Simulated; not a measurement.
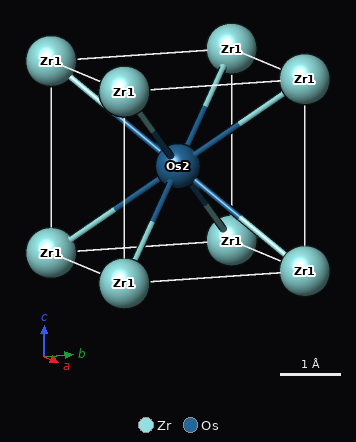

*The structure (ball-and-stick view of the cell of the calculation, seen slightly off an axis; atoms are numbered from 1 in the order of the input). An atom can appear more than once, as a periodic image.*

Near neighbours in the periodic cell (some may lie outside the picture): Zr has 8 Os at 2.83 Å; Os has 8 Zr at 2.83 Å.

**Run report: ZrOs, single-point calculation**

The run: single-point calculation of ZrOs (Pm-3m, 2 atoms in the cell). Method and program: DFT PBEsol, scalar-relativistic, plane waves, PAW, no spin polarisation.

It belongs to a series of runs on one base structure; here: states of the whole zone by energy, transport at constant relaxation time. Figures and captions count atoms from 1; the log counts them from 0 in places.

**The program's output**
```
Engine: dft, x86_64-unknown-linux-gnu
Pseudopotentials: kind: paw
Pseudopotential: Zr, paw, valence charge 12, recommended cutoff 420 eV (normal), Zr.paw
Pseudopotential: Os, paw, valence charge 16, recommended cutoff 420 eV (normal), Os.paw
Functional definition: PBEsol
  exchange = pbesol_x
  correlation = pbesol_c
Crystal: 2 atoms, lattice volume = 34.742 Å³
Basis set: ecut = 420 eV, 691 PW (Γ), exchange–correlation on 48×48×48 points (8 copies of the dense FFT grid, shifted against one another)
Bands: 18, of which v1, the nominal top of the filled ones, is band 14 counted from 1 (13 counted from 0)
Symmetry: 48 space group operations
Space group: Pm-3m (ITA 221), of the structure as read, at distance tolerance 3.3e-5 Å
k-points: 56 of 1000
Non-local potential: Zr, projectors of the file, l = 0: 3, l = 1: 2, l = 2: 2, l = 3: 2
Non-local potential: Os, projectors of the file, l = 0: 3, l = 1: 2, l = 2: 2, l = 3: 1
PAW form: soft (Blöchl's): semilocal exchange-correlation on the pseudo side does not see the compensation charge
PAW frozen core: Zr, regenerated for the run's functional, and the local potential with it (the file was generated under x = pbe(κ = 0.804, μ = 0.2195149727645171), c = pbe(β = 0.06672455060314922))
PAW frozen core: Os, regenerated for the run's functional, and the local potential with it (the file was generated under x = pbe(κ = 0.804, μ = 0.2195149727645171), c = pbe(β = 0.06672455060314922))
PAW one-centre angular grid: Zr, 590 points (default); XC on 64 Gauss nodes
PAW one-centre angular grid: Os, 590 points (default); XC on 64 Gauss nodes
Initial density: superposition of atomic densities (neutral atoms: chi_scale 0, normalization atom), corrected by the library's trained network
Initial wavefunctions: pseudopotential atomic-orbital guess
Functional: x = pbesol(κ = 0.804, μ = 0.12345679012345678), c = pbesol(β = 0.046)
SCF iter   1: F=—  HF=-15380.748019 eV  |F-HF|=—  |Δ(HF+E_count)|=         —  Δρ=2.73e-3  dr2=6.68e-4  ethr=1.77e-3  ⟨swp⟩=4.0  Hψ=4102  notcnv=0
preconditioner: auto → none  [insulator: Δε(μ)=0.236 eV  Ē_g=5.229 eV  σ=0.050 eV  W_gap=0.84  n_scr=6 (ndim 8)  ℏωp=21.8 eV  f_vac=0.000  D(μ)=0.28/eV (n_scr^D=0)  ε∞_Penn≈18.4]
SCF iter   2: F=—  HF=-15380.748711 eV  |F-HF|=—  |Δ(HF+E_count)|=   6.92e-4  Δρ=1.34e-3  dr2=1.39e-4  ethr=2.39e-6  ⟨swp⟩=2.9  Hψ=2185  notcnv=0
SCF iter   3: F=—  HF=-15380.748762 eV  |F-HF|=—  |Δ(HF+E_count)|=   5.07e-5  Δρ=1.42e-4  dr2=2.97e-6  ethr=4.96e-7  ⟨swp⟩=1.0  Hψ=1004  notcnv=0
SCF iter   4: F=—  HF=-15380.748758 eV  |F-HF|=—  |Δ(HF+E_count)|=   4.16e-6  Δρ=1.30e-5  dr2=2.33e-8  ethr=1.06e-8  ⟨swp⟩=2.0  Hψ=1714  notcnv=0
iter 5 did not close the SCF: its close was put off for the readings that it lacked (scf_convergence_deferred on its scf_iter line)
SCF iter   5: F=-15380.748758 eV  HF=-15380.748758 eV  |F-HF|=1.33e-10  |Δ(HF+E_count)|=   2.68e-9  Δρ=2.87e-6  dr2=9.75e-10  ethr=8.32e-11  ⟨swp⟩=2.5  Hψ=1757  notcnv=0
SCF iter   6: F=-15380.748758 eV  HF=-15380.748758 eV  |F-HF|=1.46e-11  |Δ(HF+E_count)|=  1.07e-10  Δρ=2.99e-7  dr2=8.02e-12  ethr=3.48e-12  ⟨swp⟩=1.2  Hψ=3072  notcnv=0
SCF 1 converged in 6 iterations: F = -15380.748758 eV  dr2 = 8.02e-12
  greatest PAW one-centre occupation: 1.000 electrons in one spin orbital (limit 2), on the Os atom at site 1 (counted from 0), in its partial waves of l = 0
```

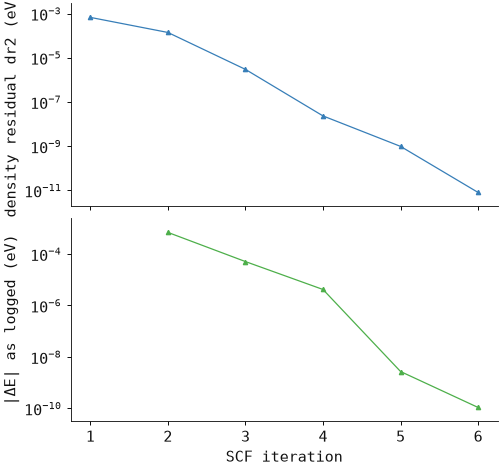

*Convergence of the self-consistent field: density residual dr2 and size of the energy change against the SCF iteration.*

The residual falls at every step.

```
NSCF: frozen V_eff on 8 k-points
SCF converged after 6 iterations
Free energy (F): -15380.748758 eV
Harris-Foulkes:  -15380.748758 eV  (|F-HF|=1.46e-11)
Internal energy: -15380.748417 eV  (E = F + TS)
E sigma→0 (E₀):  -15380.748588 eV
Entropy (-TS):   -0.000340 eV (-0.170 meV/atom)
Fermi energy:    19.651105 eV
--- Per-component energies (eV) ---
  E_band       = -186.300397
  E_kinetic    = 898.331559
  E_local      = -1544.626413  (includes V_loc(G=0)·N_el)
  E_nonlocal   = 81.723287
  E_hartree    = 573.583290
  E_xc         = -426.706784
  E_vxc        = -475.408120  (∫ρ·V_xc dr)
  E_paw        = -11779.787885  (= ΣΔE_a)
  E_vpaw       = -293.487200  (= ΣTr[D̂ρ^β])
  E_aug_tail   = -0.000051  (compensation charges beyond the density's cutoff)
  E_ewald      = -3183.679075
  E_core_change = 0.413653  (= ΣΔE_core)
  E_smearing   = -0.000340  (= −TS)
  E_closure    = -0.000000  (closes the sum)
  Σ components = -15380.748758   (vs F -15380.748758, Δ=0.00e0)
--- Forces (eV/Å), atoms counted from 1 ---
  atom   1  Zr    -0.00000000    -0.00000000    -0.00000000
  atom   2  Os     0.00000000    -0.00000000     0.00000000
  max |Σ_I F_I| component: 6.18e-30 eV/Å
--- Stress (GPa, compression-positive) ---
       -3.434826      -0.000000       0.000000
        0.000000      -3.434826       0.000000
        0.000000       0.000000      -3.434826
  P = ⅓ Tr σ = -3.4348 GPa (-34.348 kbar)
--- Band table (eV; the first three rows and the last of 56) ---
  k-point 0: bands = ["-66.2064", "-28.8970", "-25.6003", "-25.6003", "-25.6003", "-6.7856", "-6.7856", "-6.7856", "11.7221", "14.5122", "14.5122", "18.1314", "18.1314", "18.1314", "21.8571", "21.8571", "24.9389", "24.9389"]
  k-point 1: bands = ["-66.2061", "-28.8953", "-25.6047", "-25.5995", "-25.5995", "-6.8388", "-6.7842", "-6.7842", "11.9420", "14.6141", "14.6867", "18.1055", "18.1055", "18.1992", "21.5725", "21.9521", "24.0989", "24.0989"]
  k-point 2: bands = ["-66.2056", "-28.8911", "-25.6161", "-25.5972", "-25.5972", "-6.9758", "-6.7807", "-6.7807", "12.5674", "14.9119", "15.1520", "18.0521", "18.0521", "18.3899", "20.8343", "22.1359", "22.8027", "22.8027"]
  k-point 55: bands = ["-66.1996", "-28.7753", "-25.6645", "-25.6645", "-25.6645", "-7.1931", "-7.1931", "-7.1931", "16.8335", "16.8335", "16.8335", "17.5737", "17.5737", "17.5737", "20.3072", "20.3072", "23.5927", "25.0009"]
```

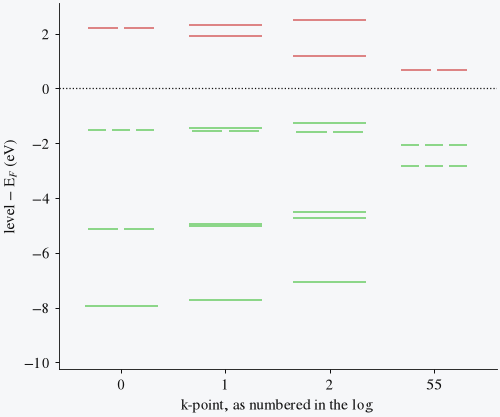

*Kohn–Sham levels near the Fermi level (dotted) at the few k-points that the log prints; levels within 0.02 eV of each other stand side by side.*

The system is metallic on the full mesh.

This output came from the following input.

**Input file**
```yaml
crystal:
  lattice:
    - [3.263002741, 0.0, 0.0]
    - [0.0, 3.263002741, 0.0]
    - [0.0, 0.0, 3.263002741]
  atoms:
    - { symbol: Zr, position: [0.0, 0.0, 0.0] }
    - { symbol: Os, position: [0.5, 0.5, 0.5] }
basis:
  ecutwfc: 420
  ecutrho_ratio: 4
kpoints:
  mp_grid: { grid: [10, 10, 10] }
hamiltonian:
  xc: pbesol
scf:
  occupations: { method: gaussian, width: 0.05 }
output:
  forces: true
  stress: true
  eigenvalues: true
  states_by_energy: { minimum_broadening: 0.025 }
```

Run as:
```bash
dft run input.yaml --threads 4 --pin off --max-ram 9216MiB --backend cpu --events-out ev --progress --plain --runs-dir out
```

**Summary**

- outcome: converged
- space group (tolerance 0.01 Å): Pm-3m (221)
- electrons treated: 28
- free energy: −15380.7488 eV
- Fermi energy: 19.651 eV
- gap on the k-point mesh: none (metallic)
- pressure: −3.43 GPa
- largest force (length of the vector): under 0.001 eV/Å
- hardware: 4 threads of Intel Xeon (Granite Rapids), 32 GiB of memory available, shared host
- wall time: 15 s (CPU time 55 s)
- peak memory: 0.86 GiB

**Notes**

Spin–orbit coupling is left out, which matters for Os.
